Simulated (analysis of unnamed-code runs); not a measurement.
# Formation energy of V_O in MgO

An O vacancy (V_O) in MgO (Fm3̄m), in a supercell of 64 atoms. The energies are PBE results of SIESTA. Formation energies are given with chemical potentials of the pure elements. For O this is the O-rich limit, where the defect costs the most; other conditions shift all charge states alike. Each straight piece belongs to one charge state, whose charge is the slope; dots mark the transition levels.

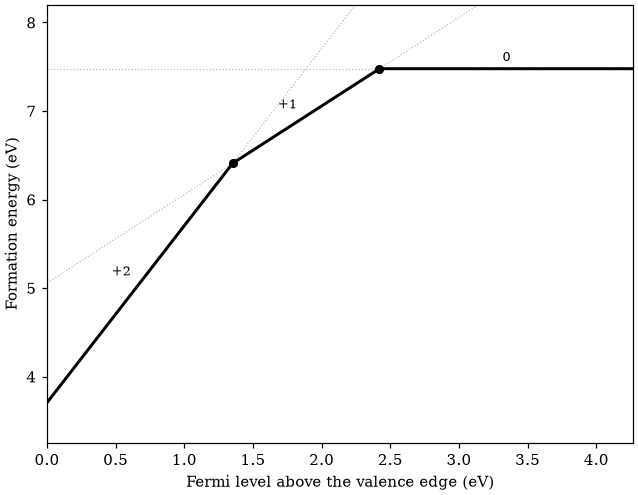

As the Fermi level rises through the gap, the lowest state goes +2 → +1 → 0. The transition levels are ε(+2/+1) = 1.35 eV and ε(+1/0) = 2.42 eV, counted from the valence edge.

Charge states from +2 to 0 were run. Charged states carry corrections for the periodic images and the potential's zero, of up to 0.91 eV. PBE gives a gap of 4.27 eV, probably less than the measured one, and it can misplace deep levels by an eV or more.

Unless a measurement is named, the values are calculated.

Measured cost of this study's runs, whether or not they are used above (SIESTA), on shared hosts:

| run | level | formula | atoms | charge | basis | hardware | runs | wall time |
| --- | --- | --- | --- | --- | --- | --- | --- | --- |
| relaxation | PBE | MgO | 2 | 0 | DZP | 1 thread of Intel Xeon at 2.80GHz (Skylake/Cascade Lake) | 1 | 10 s |
| relaxation | PBE, spin-polarised | O | 2 | 0 | DZP | 1 thread of Intel Xeon at 2.80GHz (Skylake/Cascade Lake) | 1 | 40 s |
| relaxation | PBE | MgO | 64 | 0 | DZP | 4 MPI ranks of Intel Xeon at 2.80GHz (Skylake/Cascade Lake) | 1 | 6.7 min |
| SCF | PBE | MgO | 2 | 0 | DZP; TZP | 1 thread of Intel Xeon at 2.80GHz (Skylake/Cascade Lake) | 3 | 21 to 37 s each |
| SCF | PBE | MgO | 64 | 0 | DZP; TZP | 1 thread of Intel Xeon at 2.80GHz (Skylake/Cascade Lake) | 3 | 1.8 to 3.5 min each |
| relaxation | PBE | Mg32O31 | 63 | 0 to +2 | DZP | 1 thread of Intel Xeon at 2.80GHz (Skylake/Cascade Lake) | 2 | 15 to 18 min each |
| relaxation | PBE, spin-polarised | Mg32O31 | 63 | +1 | DZP | 1 thread of Intel Xeon at 2.80GHz (Skylake/Cascade Lake) | 1 | 26 min |
| SCF | PBE | Mg32O31 | 63 | 0 to +2 | DZP; TZP | 1 thread of Intel Xeon at 2.80GHz (Skylake/Cascade Lake) | 4 | 2 to 3.6 min each |
| SCF | PBE, spin-polarised | Mg32O31 | 63 | +1 | DZP; TZP | 1 thread of Intel Xeon at 2.80GHz (Skylake/Cascade Lake) | 2 | 3.4 to 7 min each |
